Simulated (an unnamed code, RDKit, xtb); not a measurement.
# C4H9NO2Si: ranking a sample of isomers, part 2 of 2

A sample of isomers of C4H9NO2Si is drawn. Aim: find which of them has the lowest free energy at 298.15 K, then its properties. The sample is small against all isomers, and the most stable one of this formula need not be in it.

xtb, the unnamed code and PySCF; isolated molecules. Earlier steps stand in the parts before.

### 9 Last filter: a higher level

Each finalist gets a single point at CCSD(T)/def2-SVP + MP2/def2-TZVPP - MP2/def2-SVP.

c415a, CCSD(T)/def2-SVP:

Input file input.yaml:

```yaml
crystal:
  periodic: [false, false, false]
  atoms:
    - {symbol: C, position_ang: [-2.576549, 0.729720, -1.143786]}
    - {symbol: C, position_ang: [0.869695, -1.503376, 1.070701]}
    - {symbol: C, position_ang: [1.808730, -2.062358, -0.001247]}
    - {symbol: C, position_ang: [1.212608, -1.978704, -1.408715]}
    - {symbol: "N", position_ang: [-1.657912, -0.089844, -0.859188]}
    - {symbol: O, position_ang: [0.531373, -0.141932, 0.822350]}
    - {symbol: O, position_ang: [0.890121, -0.638786, -1.769722]}
    - {symbol: Si, position_ang: [0.041108, 0.303317, -0.699325]}
    - {symbol: H, position_ang: [-2.416446, 1.815825, -1.330307]}
    - {symbol: H, position_ang: [-3.630008, 0.398712, -1.226001]}
    - {symbol: H, position_ang: [0.341024, 1.734884, -0.932252]}
    - {symbol: H, position_ang: [1.348496, -1.550667, 2.061742]}
    - {symbol: H, position_ang: [-0.052518, -2.113954, 1.119384]}
    - {symbol: H, position_ang: [2.042534, -3.114901, 0.232877]}
    - {symbol: H, position_ang: [2.757454, -1.499626, 0.022095]}
    - {symbol: H, position_ang: [1.931225, -2.358704, -2.152241]}
    - {symbol: H, position_ang: [0.305764, -2.610587, -1.472071]}
basis:
  gaussian:
    orbitals: def2-SVP
magnetization:
  spin_polarized: false
  initial_magnetization: 0
correlation:
  method: ccsd_t
  frozen_orbitals: {C: 1, H: 0, Si: 5, O: 1, "N": 1}
```

On the command line:

```sh
$ dft run input.yaml --threads 4 --pin off --max-ram 7830MiB --events-out events.jsonl --progress --plain --runs-dir runs
```

Log, cut to the lines that bear on the results:

```text
Warning: RAYON_NUM_THREADS=4 ignored (pool sized by the plan → 4); use --threads N
Functional definition: HF
  name "HF"
[...]
1616 factors; integrals over basis functions are off by at most 1.5e-3 eV
[...]
mean field -17674.60705383 eV, -649.5298289492 hartree, gradient 2.1e-6 eV, S^2 0.000000; 0 other end points of the search recorded, 0 dependent functions left out
12 core orbitals not correlated: weight in the atoms' cores, before any rotation towards them, 1.000 or more for the frozen orbitals, at most 0.000 for the correlated occupied ones
reference -17674.60705383 eV, -649.5298289492 hartree; 23, 23 occupied and 126, 126 virtual orbitals, 1616 factors
second order -31.51261971 eV of doubles, -0.00000000 eV of singles
cycle   1  -32.29221436 eV  change   -7.8e-1 eV  update   1.3e-1
[...]
cycle   9  -33.34926934 eV  change   -2.9e-7 eV  update   4.8e-5
perturbative correction -1.02760615 eV, -0.0377638295 hartree
Total energy: -17708.98392932 eV, -650.7931558220 hartree
```

Wall time 58 s (4 threads of Arm Neoverse V1, shared host); peak memory 1.8 GiB.

### 10 c415a at MP2/def2-TZVPP

Input file input.yaml:

```yaml
crystal:
  periodic: [false, false, false]
  atoms:
    - symbol: C
      position_ang: [-2.576549, 0.729720, -1.143786]
    - symbol: C
      position_ang: [0.869695, -1.503376, 1.070701]
    - symbol: C
      position_ang: [1.808730, -2.062358, -0.001247]
    - symbol: C
      position_ang: [1.212608, -1.978704, -1.408715]
    - symbol: "N"
      position_ang: [-1.657912, -0.089844, -0.859188]
    - symbol: O
      position_ang: [0.531373, -0.141932, 0.822350]
    - symbol: O
      position_ang: [0.890121, -0.638786, -1.769722]
    - symbol: Si
      position_ang: [0.041108, 0.303317, -0.699325]
    - symbol: H
      position_ang: [-2.416446, 1.815825, -1.330307]
    - symbol: H
      position_ang: [-3.630008, 0.398712, -1.226001]
    - symbol: H
      position_ang: [0.341024, 1.734884, -0.932252]
    - symbol: H
      position_ang: [1.348496, -1.550667, 2.061742]
    - symbol: H
      position_ang: [-0.052518, -2.113954, 1.119384]
    - symbol: H
      position_ang: [2.042534, -3.114901, 0.232877]
    - symbol: H
      position_ang: [2.757454, -1.499626, 0.022095]
    - symbol: H
      position_ang: [1.931225, -2.358704, -2.152241]
    - symbol: H
      position_ang: [0.305764, -2.610587, -1.472071]
basis:
  gaussian: {orbitals: def2-TZVPP}
correlation: {method: mp2, frozen_orbitals: {C: 1, H: 0, Si: 5, O: 1, "N": 1}}
```

On the command line:

```sh
$ dft run input.yaml --threads 4 --pin off --max-ram 7830MiB --events-out events.jsonl --progress --plain --runs-dir runs
```

Log:

```text
Warning: RAYON_NUM_THREADS=4 ignored (pool sized by the plan → 4); use --threads N
[... 2 set-up lines as earlier in the session ...]
  exchange = exact_x
  correlation = 0
2301 factors; integrals over basis functions are off by at most 1.1e-3 eV
mean field evaluation 1: about -17682.2358 eV, gradient 5.3e1 eV
mean field evaluation 2: about -17682.7373 eV, gradient 5.4e1 eV
mean field evaluation 4: about -17689.1062 eV, gradient 6.0e0 eV
mean field evaluation 8: about -17689.2258 eV, gradient 3.9e-1 eV
mean field evaluation 16: about -17689.2267 eV, gradient 2.5e-6 eV
mean field -17689.22672218 eV, -650.0670918515 hartree, gradient 2.5e-6 eV, S^2 0.000000; 0 other end points of the search recorded, 0 dependent functions left out
12 core orbitals not correlated: weight in the atoms' cores, before any rotation towards them, 1.000 or more for the frozen orbitals, at most 0.000 for the correlated occupied ones
reference -17689.22672218 eV, -650.0670918515 hartree; 23, 23 occupied and 350, 350 virtual orbitals, 2301 factors
second order -39.28299727 eV of doubles, -0.00000000 eV of singles
Total energy: -17728.50971945 eV, -651.5107153742 hartree
```

Wall time 14 s (4 threads of Arm Neoverse V1, shared host); peak memory 1.6 GiB.

### 11 c329a at CCSD(T)/def2-SVP

Input file input.yaml:

```yaml
crystal:
  periodic: [false, false, false]
  atoms:
    - {symbol: C, position_ang: [-1.045246, -1.186995, 1.643934]}
    - {symbol: C, position_ang: [0.539658, 0.614704, 1.163093]}
    - {symbol: C, position_ang: [-1.014402, -3.257774, -1.767931]}
    - {symbol: C, position_ang: [-2.039346, -2.426413, -2.015671]}
    - {symbol: N, position_ang: [-0.239741, -0.494982, 0.652880]}
    - {symbol: O, position_ang: [0.084829, -2.653393, -1.194169]}
    - {symbol: O, position_ang: [-1.810823, -1.115058, -1.653372]}
    - {symbol: Si, position_ang: [-0.253014, -0.998355, -0.974502]}
    - {symbol: H, position_ang: [-1.605191, -2.013504, 1.181365]}
    - {symbol: H, position_ang: [-1.778903, -0.505722, 2.115108]}
    - {symbol: H, position_ang: [-0.416690, -1.614740, 2.447868]}
    - {symbol: H, position_ang: [1.120456, 1.085159, 0.355512]}
    - {symbol: H, position_ang: [-0.107069, 1.393354, 1.611242]}
    - {symbol: H, position_ang: [1.252376, 0.285549, 1.943515]}
    - {symbol: H, position_ang: [0.652208, -0.110134, -1.732695]}
    - {symbol: H, position_ang: [-0.951703, -4.328661, -1.956100]}
    - {symbol: H, position_ang: [-3.008729, -2.659855, -2.453747]}
basis:
  gaussian: {orbitals: def2-SVP}
correlation: {method: ccsd_t, frozen_orbitals: {C: 1, H: 0, Si: 5, O: 1, "N": 1}}
```

On the command line:

```sh
$ dft run input.yaml --threads 4 --pin off --max-ram 7830MiB --events-out events.jsonl --progress --plain --runs-dir runs
```

Log, cut to the lines that bear on the results:

```text
Warning: RAYON_NUM_THREADS=4 ignored (pool sized by the plan → 4); use --threads N
[... 2 set-up lines as earlier in the session ...]
[...]
1615 factors; integrals over basis functions are off by at most 1.5e-3 eV
[...]
mean field -17674.25328340 eV, -649.5168281257 hartree, gradient 2.6e-6 eV, S^2 0.000000; 0 other end points of the search recorded, 0 dependent functions left out; unrestricted orbitals would lower it
12 core orbitals not correlated: weight in the atoms' cores, before any rotation towards them, 1.000 or more for the frozen orbitals, at most 0.000 for the correlated occupied ones
reference -17674.25328340 eV, -649.5168281257 hartree; 23, 23 occupied and 126, 126 virtual orbitals, 1615 factors
second order -31.72392707 eV of doubles, -0.00000000 eV of singles
cycle   1  -32.43540777 eV  change   -7.1e-1 eV  update   1.4e-1
[...]
cycle   9  -33.51114642 eV  change   -1.7e-5 eV  update   3.4e-5
perturbative correction -1.05769751 eV, -0.0388696665 hartree
Total energy: -17708.82212732 eV, -650.7872097084 hartree
```

It took 58 s on 4 threads of Arm Neoverse V1, shared host; peak memory 1.8 GiB.

For c329a the log finds that unrestricted Hartree-Fock orbitals lie lower, a sign to watch the closed-shell reference there.

### 12 Free energies and the winner

Energies in kcal/mol from c415a; G adds the thermal terms to the CCSD(T)/def2-SVP + MP2/def2-TZVPP - MP2/def2-SVP energy. The columns left of the relaxed level are at the tight-binding geometries.

| label | SMILES | spin | GFN2-xTB | HF/STO-3G | r2SCAN-D4/def2-SVP | B3LYP-D3(BJ)/def2-SVP | HF/def2-SVP | MP2/def2-SVP | CCSD(T)/def2-SVP + MP2/def2-TZVPP - MP2/def2-SVP | G | share at equilibrium | T1 |
| --- | --- | --- | --- | --- | --- | --- | --- | --- | --- | --- | --- | --- |
| c415a | C=N[SiH]1OCCCO1 | singlet | 0.0 | 0.0 | 0.0 | 0.0 | 0.0 | 0.0 | 0.0 | 0.0 | 99.6 % | 0.012 |
| c329a | CN(C)[SiH]1OC=CO1 | singlet | -4.4 | -7.2 | -1.4 | 2.7 | 8.2 | 3.3 | 4.3 | 3.3 | 0.4 % | 0.013 |
| c327d | C=CCN(C=O)[SiH2]O | singlet | 15.3 | 44.5 | 7.5 | 8.7 | 12.5 | 7.9 | 13.6 | 9.2 | < 0.1 % | 0.014 |

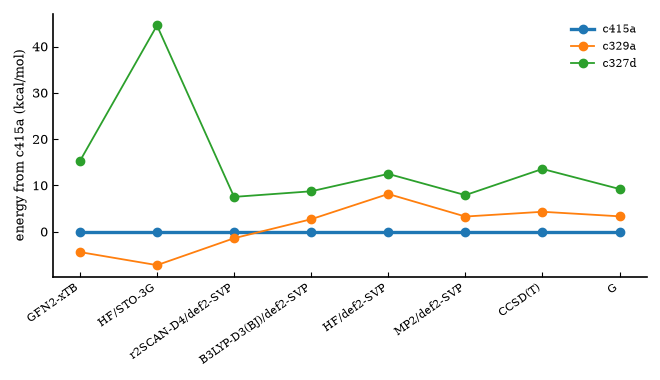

The finalists at each level, measured from c415a.

Lowest found: c415a, `C=N[SiH]1OCCCO1`, a singlet. Some bond lengths: C2–C3 1.531 Å, C3–C4 1.531 Å, C1–N5 1.264 Å, C2–O6 1.425 Å, C4–O7 1.425 Å, N5–Si8 1.751 Å, O6–Si8 1.660 Å, O7–Si8 1.660 Å, C1–H9 1.114 Å, C1–H10 1.107 Å, Si8–H11 1.481 Å, C2–H12 1.102 Å, C2–H13 1.107 Å, C3–H14 1.103 Å, C3–H15 1.103 Å, C4–H16 1.102 Å. Some angles: C2–C3–C4 112.6°, C3–C2–O6 111.9°, C3–C4–O7 111.9°, C1–N5–Si8 125.5°, C2–O6–Si8 119.1°, C4–O7–Si8 119.1°, N5–Si8–O6 108.1°, N5–Si8–O7 108.1°, O6–Si8–O7 106.7°, C2–C3–H14 109.3°.

```xyz
17

C    -2.5765    0.7297   -1.1438
C     0.8697   -1.5034    1.0707
C     1.8087   -2.0624   -0.0012
C     1.2126   -1.9787   -1.4087
N    -1.6579   -0.0898   -0.8592
O     0.5314   -0.1419    0.8224
O     0.8901   -0.6388   -1.7697
Si    0.0411    0.3033   -0.6993
H    -2.4164    1.8158   -1.3303
H    -3.6300    0.3987   -1.2260
H     0.3410    1.7349   -0.9323
H     1.3485   -1.5507    2.0617
H    -0.0525   -2.1140    1.1194
H     2.0425   -3.1149    0.2329
H     2.7575   -1.4996    0.0221
H     1.9312   -2.3587   -2.1522
H     0.3058   -2.6106   -1.4721
```

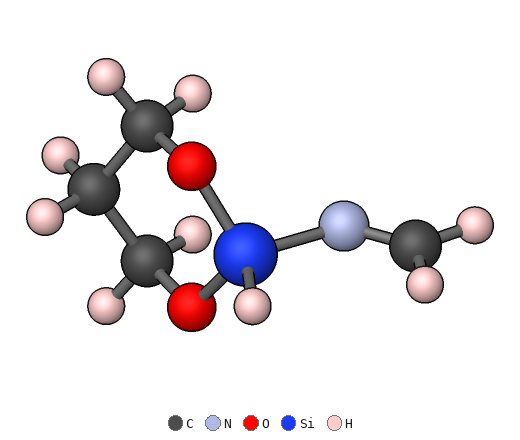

The lowest structure found, seen from a chosen angle (carbon dark grey, nitrogen light blue, oxygen red, silicon blue, hydrogen pink).

### 13 What came out

This closing draws on all 2 parts.

```
                                 quantity                                                                    value
                   lowest structure found                                                 C=N[SiH]1OCCCO1, singlet
                            next finalist                     CN(C)[SiH]1OC=CO1, singlet, 3.3 kcal/mol higher in G
share at equilibrium, among the finalists                                                                   99.6 %
                                   funnel  48 starts, 44 minima at GFN2-xTB, 9 screening runs, 3 relaxed, 3 ranked
```

What this shows: The lowest structure found is `C=N[SiH]1OCCCO1`. Among the finalists first place is clear (3.3 kcal/mol); structures outside the list aren't covered. B3LYP-D3(BJ)/def2-SVP, HF/def2-SVP and MP2/def2-SVP already put its bonding pattern lowest among the structures in one piece; GFN2-xTB, HF/STO-3G and r2SCAN-D4/def2-SVP favour the singlet CN(C)[SiH]1OC=CO1. 3 minima inside the window were never screened. The search is not exhaustive (a finite list of starts, one conformer a finalist), so a lower isomer can't be ruled out. Only 14 drawn patterns were tried, so whole families of isomers are missing, and the result ranks this sample alone.
